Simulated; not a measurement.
```xyz
8

O    -0.3733   -1.2705   -2.7615
C    -0.2958   -0.1846   -2.3723
O    -0.2184    0.9031   -1.9846
Si    0.1777    0.1153    1.4245
H    -0.9971    1.0195    1.3660
H     1.4031    0.8542    1.0320
H    -0.0299   -1.0243    0.4924
H     0.3337   -0.4127    2.8033
```

Geometry: PBE0-D4/def2-TZVP.

Theory: RKS PBE0-D4/def2-TZVPPD.

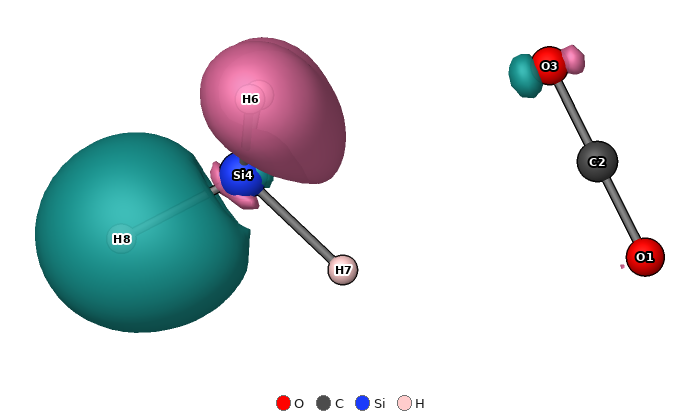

CO2···SiH4 (SMILES O=C=O.[SiH4]). One frontier orbital at ±0.15 Å⁻³ᐟ² (teal and pink are the two phases), seen across its widest extent.

> Which orbital is it: HOMO or LUMO?

The HOMO, at −9.87 eV. Its weight (Hirshfeld) is mainly on Si4 (about 45 %), H8 (about 35 %), H6 (about 10 %) and H5 (about 10 %).

The PBE0-D4/def2-TZVPPD run behind this (8 atoms in its input) took 1.8 s of wall time on 4 threads of Arm Neoverse V2. The host was shared, so the time is rough. The program was a development build.
